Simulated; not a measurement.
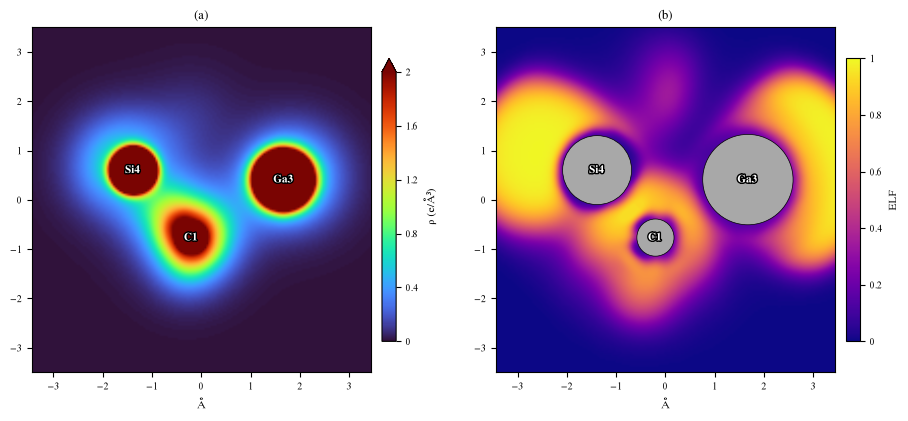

CH₂ClGaSi. (a) electron density; (b) electron localisation function on the plane of atoms Ga3, C1 and Si4. Grey discs cover the atomic cores in the ELF map.

Geometry: PBE0-D3(BJ)/def2-SVP.

All numbers below come from an electronic-structure code, isolated molecule in a Gaussian basis; Kohn-Sham density functional theory, functional PBE0.

The calculation's input:

```
crystal:
  periodic: [false, false, false]
  atoms:
    - {symbol: C, position_ang: [-0.008618, -1.435481, -1.335587]}
    - {symbol: Cl, position_ang: [-1.586108, -0.003298, -3.330862]}
    - {symbol: Ga, position_ang: [-0.351684, 0.725696, -1.004061]}
    - {symbol: Si, position_ang: [0.137950, -1.416992, -3.138133]}
    - {symbol: H, position_ang: [-1.007896, -1.557436, -0.874995]}
    - {symbol: H, position_ang: [0.768556, -1.944958, -0.746527]}
basis:
  gaussian:
    orbitals: def2-TZVPD
hamiltonian:
  xc: {name: PBE0}
output: {forces: true, orbitals: {seedname: orbitals}}
```

Launched as:

```sh
dft run input.yaml --threads 2 --pin off --max-ram 4350MiB --events-out events.jsonl --progress --plain --runs-dir runs
```

> Describe what can be read from this map.

Atoms in the plane: C, Ga and Si. C–Si (1.81 Å): ρ is about 1 e/Å³ halfway; the ELF peaks at about 0.95 between the atoms (a shared electron pair). C–Ga (2.21 Å): the density is about 0.46 e/Å³ at the midpoint; the ELF peaks at about 0.85 in the valence shell of C, 0.7 Å from its nucleus, and is about 0.45 at the midpoint. The ELF also peaks beside Si4, away from the bonds: lone-pair regions.

The run behind this (6 atoms in its input) took 7.5 s (wall time) on 2 threads of Arm Neoverse V1. The host was shared with other jobs. The program was a development build.
